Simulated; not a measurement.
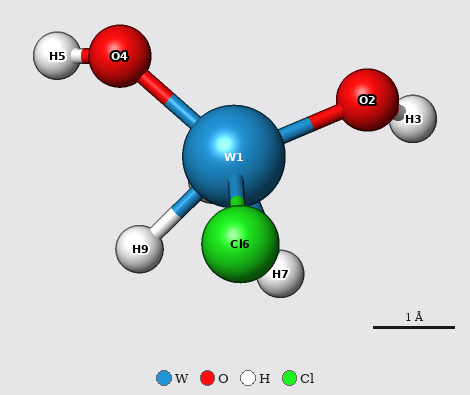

Figure 1. The structure as given in the input (ball-and-stick view, seen at a tilt; atoms are numbered from 1 in the order of the input). Sticks mark near contacts. Bond lengths as drawn: Cl–W 2.32 Å, H–O 0.97 Å, H–W 1.68 Å and O–W 1.89 Å.

Molecular dynamics, with input and output: WH5ClO2 (part 1 of 3)

WH5ClO2, computed with RKS B3LYP/def2-SVP.

One setting was made poor on purpose. It belongs to a series of runs on one base structure; here: dynamics from the start. Figures and captions count atoms from 1; the log counts them from 0 in places.

### Input file
```yaml
crystal:
  periodic: [false, false, false]
  atoms:
    - { symbol: W, position_ang: [0.251948, 0.321944, 0.313314] }
    - { symbol: O, position_ang: [-0.36187, -0.01636, 2.066814] }
    - { symbol: H, position_ang: [-1.047688, -0.611182, 2.399615] }
    - { symbol: O, position_ang: [2.020515, -0.282272, 0.042899] }
    - { symbol: H, position_ang: [2.374878, -0.99555, -0.505357] }
    - { symbol: Cl, position_ang: [-0.169489, 2.467407, -0.46413] }
    - { symbol: H, position_ang: [-1.338673, -0.004884, -0.13269] }
    - { symbol: H, position_ang: [-0.155785, -1.289808, 0.041717] }
    - { symbol: H, position_ang: [0.013764, -0.152595, -1.284783] }
basis:
  gaussian: { orbitals: def2-SVP }
hamiltonian:
  xc: b3lyp
md:
  timestep: 0.5
  n_steps: 250
  ensemble: nvt_langevin
  temperature: 700.0
  initial_velocities: maxwell_boltzmann
  seed: 460509
  friction: 0.5
```

Run on 2 threads of AMD EPYC (Zen 2), 12 GiB of memory available, shared host.

Launch command:
```bash
dft run input.yaml --threads 2 --pin off --max-ram 3072MiB --backend cpu --events-out ev --progress --plain --runs-dir out
```

### Output
```
Engine: dft, x86_64-unknown-linux-gnu
Functional definition: B3LYP
  parameter a0 = 0.2
  parameter ax = 0.72
  parameter ac = 0.81
  exchange = (1 - a0 - ax)*slater_x + ax*b88_x + a0*exact_x
  correlation = (1 - ac)*vwn_rpa_c + ac*lyp_c
1077 factors; integrals over basis functions are off by at most 4.2e-4 eV
mean field evaluation 1: about -18510.8168 eV, gradient 7.1e1 eV
mean field evaluation 2: about -18438.3983 eV, gradient 2.0e2 eV
mean field evaluation 4: about -18519.4115 eV, gradient 1.4e1 eV
mean field evaluation 8: about -18519.9295 eV, gradient 6.1e-1 eV
mean field evaluation 16: about -18519.9305 eV, gradient 2.9e-4 eV
mean field -18519.93050229 eV, -680.5948926995 hartree, gradient 3.2e-5 eV, S^2 0.000000; 0 other end points of the search recorded, 0 dependent functions left out
the calculation of the forces begins
reference -18519.93080499 eV, -680.5949038234 hartree; 26, 26 occupied and 77, 77 virtual orbitals, 1077 factors
md step     0: t =     0.00 fs  T =   622.2 K  F+E_penalty+E_count = -18519.93050229 eV  E_kin = 0.723856 eV  (31 SCF iters)
these checks for a lower state are left out or cut short: starts, cluster_reference, orbital_swaps, neighbouring_geometries, increment
1077 factors; integrals over basis functions are off by at most 4.2e-4 eV
mean field -18519.92067630 eV, -680.5945316008 hartree, gradient 1.5e-5 eV, S^2 0.000000; 0 other end points of the search recorded, 0 dependent functions left out
the calculation of the forces begins
reference -18519.92097884 eV, -680.5945427191 hartree; 26, 26 occupied and 77, 77 virtual orbitals, 1077 factors
md step     1: t =     0.50 fs  T =   791.4 K  F+E_penalty+E_count = -18519.92067630 eV  E_kin = 0.920623 eV  (34 SCF iters)
[... from here on the SCF iterations and repeated set-up lines of each step are left out, up to the last step ...]
md step     2: t =     1.00 fs  T =   725.2 K  F+E_penalty+E_count = -18519.88804144 eV  E_kin = 0.843611 eV  (34 SCF iters)
md step     3: t =     1.50 fs  T =   737.2 K  F+E_penalty+E_count = -18519.83351021 eV  E_kin = 0.857634 eV  (34 SCF iters)
md step     4: t =     2.00 fs  T =   943.5 K  F+E_penalty+E_count = -18519.75853044 eV  E_kin = 1.097589 eV  (34 SCF iters)
md step     5: t =     2.50 fs  T =   936.1 K  F+E_penalty+E_count = -18519.65487970 eV  E_kin = 1.088972 eV  (35 SCF iters)
md step     6: t =     3.00 fs  T =   873.8 K  F+E_penalty+E_count = -18519.53330478 eV  E_kin = 1.016561 eV  (34 SCF iters)
md step     7: t =     3.50 fs  T =   821.0 K  F+E_penalty+E_count = -18519.39770402 eV  E_kin = 0.955077 eV  (35 SCF iters)
md step     8: t =     4.00 fs  T =   462.7 K  F+E_penalty+E_count = -18519.29843143 eV  E_kin = 0.538255 eV  (36 SCF iters)
md step     9: t =     4.50 fs  T =   631.7 K  F+E_penalty+E_count = -18519.29940015 eV  E_kin = 0.734916 eV  (36 SCF iters)
md step    10: t =     5.00 fs  T =   609.2 K  F+E_penalty+E_count = -18519.35808731 eV  E_kin = 0.708668 eV  (35 SCF iters)
md step    11: t =     5.50 fs  T =   654.3 K  F+E_penalty+E_count = -18519.42303883 eV  E_kin = 0.761213 eV  (36 SCF iters)
md step    12: t =     6.00 fs  T =   893.3 K  F+E_penalty+E_count = -18519.45217532 eV  E_kin = 1.039157 eV  (36 SCF iters)
md step    13: t =     6.50 fs  T =   819.6 K  F+E_penalty+E_count = -18519.43644662 eV  E_kin = 0.953423 eV  (35 SCF iters)
md step    14: t =     7.00 fs  T =   719.1 K  F+E_penalty+E_count = -18519.41570892 eV  E_kin = 0.836554 eV  (36 SCF iters)
md step    15: t =     7.50 fs  T =   782.3 K  F+E_penalty+E_count = -18519.41820563 eV  E_kin = 0.910118 eV  (34 SCF iters)
md step    16: t =     8.00 fs  T =   415.3 K  F+E_penalty+E_count = -18519.43834445 eV  E_kin = 0.483090 eV  (34 SCF iters)
md step    17: t =     8.50 fs  T =   475.7 K  F+E_penalty+E_count = -18519.49258243 eV  E_kin = 0.553432 eV  (32 SCF iters)
md step    18: t =     9.00 fs  T =   547.4 K  F+E_penalty+E_count = -18519.52038618 eV  E_kin = 0.636770 eV  (36 SCF iters)
md step    19: t =     9.50 fs  T =   465.0 K  F+E_penalty+E_count = -18519.51172566 eV  E_kin = 0.540964 eV  (36 SCF iters)
md step    20: t =    10.00 fs  T =   584.2 K  F+E_penalty+E_count = -18519.51109951 eV  E_kin = 0.679659 eV  (36 SCF iters)
md step    21: t =    10.50 fs  T =   829.7 K  F+E_penalty+E_count = -18519.51049760 eV  E_kin = 0.965260 eV  (35 SCF iters)
md step    22: t =    11.00 fs  T =   787.2 K  F+E_penalty+E_count = -18519.50857437 eV  E_kin = 0.915810 eV  (35 SCF iters)
md step    23: t =    11.50 fs  T =   792.2 K  F+E_penalty+E_count = -18519.51155319 eV  E_kin = 0.921586 eV  (36 SCF iters)
md step    24: t =    12.00 fs  T =   825.6 K  F+E_penalty+E_count = -18519.49914501 eV  E_kin = 0.960396 eV  (36 SCF iters)
md step    25: t =    12.50 fs  T =   826.6 K  F+E_penalty+E_count = -18519.47777290 eV  E_kin = 0.961586 eV  (36 SCF iters)
md step    26: t =    13.00 fs  T =   771.6 K  F+E_penalty+E_count = -18519.47865840 eV  E_kin = 0.897579 eV  (35 SCF iters)
md step    27: t =    13.50 fs  T =   641.2 K  F+E_penalty+E_count = -18519.52157388 eV  E_kin = 0.745942 eV  (33 SCF iters)
md step    28: t =    14.00 fs  T =   687.1 K  F+E_penalty+E_count = -18519.57816545 eV  E_kin = 0.799354 eV  (36 SCF iters)
md step    29: t =    14.50 fs  T =  1069.2 K  F+E_penalty+E_count = -18519.58890188 eV  E_kin = 1.243795 eV  (35 SCF iters)
md step    30: t =    15.00 fs  T =  1225.2 K  F+E_penalty+E_count = -18519.53824975 eV  E_kin = 1.425323 eV  (34 SCF iters)
md step    31: t =    15.50 fs  T =  1312.9 K  F+E_penalty+E_count = -18519.45358671 eV  E_kin = 1.527374 eV  (35 SCF iters)
md step    32: t =    16.00 fs  T =   840.8 K  F+E_penalty+E_count = -18519.39804598 eV  E_kin = 0.978167 eV  (35 SCF iters)
md step    33: t =    16.50 fs  T =   655.0 K  F+E_penalty+E_count = -18519.41967719 eV  E_kin = 0.761983 eV  (34 SCF iters)
md step    34: t =    17.00 fs  T =   557.6 K  F+E_penalty+E_count = -18519.48607196 eV  E_kin = 0.648667 eV  (35 SCF iters)
md step    35: t =    17.50 fs  T =   545.9 K  F+E_penalty+E_count = -18519.55166913 eV  E_kin = 0.635110 eV  (36 SCF iters)
md step    36: t =    18.00 fs  T =   521.0 K  F+E_penalty+E_count = -18519.59517065 eV  E_kin = 0.606071 eV  (32 SCF iters)
md step    37: t =    18.50 fs  T =   538.5 K  F+E_penalty+E_count = -18519.61689562 eV  E_kin = 0.626500 eV  (35 SCF iters)
md step    38: t =    19.00 fs  T =   492.7 K  F+E_penalty+E_count = -18519.61603116 eV  E_kin = 0.573129 eV  (35 SCF iters)
md step    39: t =    19.50 fs  T =   494.9 K  F+E_penalty+E_count = -18519.60616322 eV  E_kin = 0.575784 eV  (35 SCF iters)
md step    40: t =    20.00 fs  T =   590.2 K  F+E_penalty+E_count = -18519.59825151 eV  E_kin = 0.686581 eV  (35 SCF iters)
md step    41: t =    20.50 fs  T =   845.4 K  F+E_penalty+E_count = -18519.58735893 eV  E_kin = 0.983521 eV  (35 SCF iters)
md step    42: t =    21.00 fs  T =   586.8 K  F+E_penalty+E_count = -18519.57583801 eV  E_kin = 0.682612 eV  (36 SCF iters)
md step    43: t =    21.50 fs  T =   498.1 K  F+E_penalty+E_count = -18519.55868610 eV  E_kin = 0.579492 eV  (36 SCF iters)
md step    44: t =    22.00 fs  T =   411.0 K  F+E_penalty+E_count = -18519.54500754 eV  E_kin = 0.478160 eV  (36 SCF iters)
md step    45: t =    22.50 fs  T =   568.5 K  F+E_penalty+E_count = -18519.53456509 eV  E_kin = 0.661409 eV  (36 SCF iters)
md step    46: t =    23.00 fs  T =   341.4 K  F+E_penalty+E_count = -18519.51937390 eV  E_kin = 0.397136 eV  (36 SCF iters)
md step    47: t =    23.50 fs  T =   503.5 K  F+E_penalty+E_count = -18519.52268463 eV  E_kin = 0.585721 eV  (35 SCF iters)
md step    48: t =    24.00 fs  T =   704.7 K  F+E_penalty+E_count = -18519.54106369 eV  E_kin = 0.819840 eV  (35 SCF iters)
md step    49: t =    24.50 fs  T =  1118.0 K  F+E_penalty+E_count = -18519.56601827 eV  E_kin = 1.300655 eV  (34 SCF iters)
md step    50: t =    25.00 fs  T =  1135.0 K  F+E_penalty+E_count = -18519.56221286 eV  E_kin = 1.320444 eV  (34 SCF iters)
md step    51: t =    25.50 fs  T =   772.3 K  F+E_penalty+E_count = -18519.51607046 eV  E_kin = 0.898435 eV  (34 SCF iters)
md step    52: t =    26.00 fs  T =   750.7 K  F+E_penalty+E_count = -18519.46867272 eV  E_kin = 0.873269 eV  (35 SCF iters)
md step    53: t =    26.50 fs  T =   934.7 K  F+E_penalty+E_count = -18519.42307674 eV  E_kin = 1.087426 eV  (36 SCF iters)
md step    54: t =    27.00 fs  T =   593.9 K  F+E_penalty+E_count = -18519.38212835 eV  E_kin = 0.690953 eV  (36 SCF iters)
md step    55: t =    27.50 fs  T =   579.8 K  F+E_penalty+E_count = -18519.38475522 eV  E_kin = 0.674544 eV  (32 SCF iters)
md step    56: t =    28.00 fs  T =   802.9 K  F+E_penalty+E_count = -18519.42306107 eV  E_kin = 0.934096 eV  (36 SCF iters)
md step    57: t =    28.50 fs  T =   884.1 K  F+E_penalty+E_count = -18519.47557944 eV  E_kin = 1.028481 eV  (36 SCF iters)
md step    58: t =    29.00 fs  T =   964.8 K  F+E_penalty+E_count = -18519.54187609 eV  E_kin = 1.122390 eV  (36 SCF iters)
md step    59: t =    29.50 fs  T =   887.1 K  F+E_penalty+E_count = -18519.60297413 eV  E_kin = 1.032006 eV  (34 SCF iters)
md step    60: t =    30.00 fs  T =  1103.8 K  F+E_penalty+E_count = -18519.65980889 eV  E_kin = 1.284114 eV  (36 SCF iters)
md step    61: t =    30.50 fs  T =   934.8 K  F+E_penalty+E_count = -18519.67534489 eV  E_kin = 1.087462 eV  (36 SCF iters)
md step    62: t =    31.00 fs  T =   749.4 K  F+E_penalty+E_count = -18519.62466804 eV  E_kin = 0.871795 eV  (35 SCF iters)
md step    63: t =    31.50 fs  T =   621.8 K  F+E_penalty+E_count = -18519.54505163 eV  E_kin = 0.723383 eV  (35 SCF iters)
md step    64: t =    32.00 fs  T =   708.0 K  F+E_penalty+E_count = -18519.50792223 eV  E_kin = 0.823593 eV  (35 SCF iters)
md step    65: t =    32.50 fs  T =   560.4 K  F+E_penalty+E_count = -18519.49716130 eV  E_kin = 0.651946 eV  (36 SCF iters)
md step    66: t =    33.00 fs  T =   480.9 K  F+E_penalty+E_count = -18519.47119392 eV  E_kin = 0.559500 eV  (36 SCF iters)
md step    67: t =    33.50 fs  T =   877.5 K  F+E_penalty+E_count = -18519.44899503 eV  E_kin = 1.020824 eV  (36 SCF iters)
md step    68: t =    34.00 fs  T =   867.9 K  F+E_penalty+E_count = -18519.45130433 eV  E_kin = 1.009703 eV  (35 SCF iters)
md step    69: t =    34.50 fs  T =  1278.9 K  F+E_penalty+E_count = -18519.45990218 eV  E_kin = 1.487768 eV  (35 SCF iters)
md step    70: t =    35.00 fs  T =   899.6 K  F+E_penalty+E_count = -18519.46323182 eV  E_kin = 1.046537 eV  (36 SCF iters)
md step    71: t =    35.50 fs  T =   595.7 K  F+E_penalty+E_count = -18519.46527963 eV  E_kin = 0.693003 eV  (35 SCF iters)
md step    72: t =    36.00 fs  T =   508.9 K  F+E_penalty+E_count = -18519.45877065 eV  E_kin = 0.592014 eV  (35 SCF iters)
md step    73: t =    36.50 fs  T =   613.1 K  F+E_penalty+E_count = -18519.44905508 eV  E_kin = 0.713258 eV  (36 SCF iters)
md step    74: t =    37.00 fs  T =   593.4 K  F+E_penalty+E_count = -18519.44272332 eV  E_kin = 0.690378 eV  (32 SCF iters)
md step    75: t =    37.50 fs  T =   620.8 K  F+E_penalty+E_count = -18519.44146180 eV  E_kin = 0.722144 eV  (35 SCF iters)
md step    76: t =    38.00 fs  T =   539.4 K  F+E_penalty+E_count = -18519.44029572 eV  E_kin = 0.627499 eV  (35 SCF iters)
md step    77: t =    38.50 fs  T =   620.0 K  F+E_penalty+E_count = -18519.43352845 eV  E_kin = 0.721266 eV  (36 SCF iters)
md step    78: t =    39.00 fs  T =   545.4 K  F+E_penalty+E_count = -18519.42298479 eV  E_kin = 0.634476 eV  (36 SCF iters)
md step    79: t =    39.50 fs  T =   943.1 K  F+E_penalty+E_count = -18519.39788426 eV  E_kin = 1.097116 eV  (36 SCF iters)
md step    80: t =    40.00 fs  T =   733.8 K  F+E_penalty+E_count = -18519.36616695 eV  E_kin = 0.853635 eV  (36 SCF iters)
md step    81: t =    40.50 fs  T =   742.6 K  F+E_penalty+E_count = -18519.35035354 eV  E_kin = 0.863947 eV  (36 SCF iters)
md step    82: t =    41.00 fs  T =   989.1 K  F+E_penalty+E_count = -18519.34123780 eV  E_kin = 1.150622 eV  (36 SCF iters)
md step    83: t =    41.50 fs  T =   955.0 K  F+E_penalty+E_count = -18519.29676587 eV  E_kin = 1.110941 eV  (35 SCF iters)
md step    84: t =    42.00 fs  T =   720.2 K  F+E_penalty+E_count = -18519.21557535 eV  E_kin = 0.837869 eV  (35 SCF iters)
md step    85: t =    42.50 fs  T =   570.4 K  F+E_penalty+E_count = -18519.14306177 eV  E_kin = 0.663624 eV  (36 SCF iters)
md step    86: t =    43.00 fs  T =   332.8 K  F+E_penalty+E_count = -18519.10136435 eV  E_kin = 0.387205 eV  (36 SCF iters)
md step    87: t =    43.50 fs  T =   722.8 K  F+E_penalty+E_count = -18519.09721341 eV  E_kin = 0.840919 eV  (35 SCF iters)
md step    88: t =    44.00 fs  T =   748.4 K  F+E_penalty+E_count = -18519.09173556 eV  E_kin = 0.870679 eV  (35 SCF iters)
md step    89: t =    44.50 fs  T =  1000.6 K  F+E_penalty+E_count = -18519.08846046 eV  E_kin = 1.164064 eV  (34 SCF iters)
md step    90: t =    45.00 fs  T =  1078.4 K  F+E_penalty+E_count = -18519.10921958 eV  E_kin = 1.254577 eV  (34 SCF iters)
md step    91: t =    45.50 fs  T =   847.1 K  F+E_penalty+E_count = -18519.10052410 eV  E_kin = 0.985423 eV  (33 SCF iters)
md step    92: t =    46.00 fs  T =   821.7 K  F+E_penalty+E_count = -18519.07274337 eV  E_kin = 0.955895 eV  (35 SCF iters)
md step    93: t =    46.50 fs  T =   822.6 K  F+E_penalty+E_count = -18519.00879014 eV  E_kin = 0.957004 eV  (32 SCF iters)
md step    94: t =    47.00 fs  T =   486.8 K  F+E_penalty+E_count = -18518.91317474 eV  E_kin = 0.566324 eV  (35 SCF iters)
md step    95: t =    47.50 fs  T =   397.2 K  F+E_penalty+E_count = -18518.84029394 eV  E_kin = 0.462106 eV  (36 SCF iters)
md step    96: t =    48.00 fs  T =   488.2 K  F+E_penalty+E_count = -18518.84283454 eV  E_kin = 0.567948 eV  (33 SCF iters)
md step    97: t =    48.50 fs  T =   421.3 K  F+E_penalty+E_count = -18518.90345964 eV  E_kin = 0.490088 eV  (34 SCF iters)
md step    98: t =    49.00 fs  T =   692.9 K  F+E_penalty+E_count = -18518.99380177 eV  E_kin = 0.806026 eV  (34 SCF iters)
md step    99: t =    49.50 fs  T =   652.5 K  F+E_penalty+E_count = -18519.07938607 eV  E_kin = 0.759101 eV  (35 SCF iters)
md step   100: t =    50.00 fs  T =   655.6 K  F+E_penalty+E_count = -18519.15770599 eV  E_kin = 0.762681 eV  (33 SCF iters)
md step   101: t =    50.50 fs  T =   802.1 K  F+E_penalty+E_count = -18519.23784464 eV  E_kin = 0.933129 eV  (35 SCF iters)
md step   102: t =    51.00 fs  T =   737.4 K  F+E_penalty+E_count = -18519.27390333 eV  E_kin = 0.857848 eV  (35 SCF iters)
md step   103: t =    51.50 fs  T =   672.5 K  F+E_penalty+E_count = -18519.24530984 eV  E_kin = 0.782334 eV  (35 SCF iters)
md step   104: t =    52.00 fs  T =   596.7 K  F+E_penalty+E_count = -18519.20510924 eV  E_kin = 0.694126 eV  (35 SCF iters)
md step   105: t =    52.50 fs  T =   556.5 K  F+E_penalty+E_count = -18519.22099978 eV  E_kin = 0.647352 eV  (35 SCF iters)
md step   106: t =    53.00 fs  T =   519.5 K  F+E_penalty+E_count = -18519.24047816 eV  E_kin = 0.604386 eV  (36 SCF iters)
md step   107: t =    53.50 fs  T =   470.2 K  F+E_penalty+E_count = -18519.23958155 eV  E_kin = 0.546968 eV  (35 SCF iters)
md step   108: t =    54.00 fs  T =   574.5 K  F+E_penalty+E_count = -18519.27986315 eV  E_kin = 0.668308 eV  (36 SCF iters)
md step   109: t =    54.50 fs  T =   535.0 K  F+E_penalty+E_count = -18519.33804301 eV  E_kin = 0.622338 eV  (36 SCF iters)
md step   110: t =    55.00 fs  T =   633.2 K  F+E_penalty+E_count = -18519.36052012 eV  E_kin = 0.736598 eV  (36 SCF iters)
md step   111: t =    55.50 fs  T =   571.8 K  F+E_penalty+E_count = -18519.33532602 eV  E_kin = 0.665230 eV  (35 SCF iters)
```

The B3LYP/def2-SVP dynamics run behind this (9 atoms in its input) took 12 min (wall time) on 2 threads of AMD EPYC 7R32 (Zen 2). The machine was shared, so the time is rough. The program was a development build.
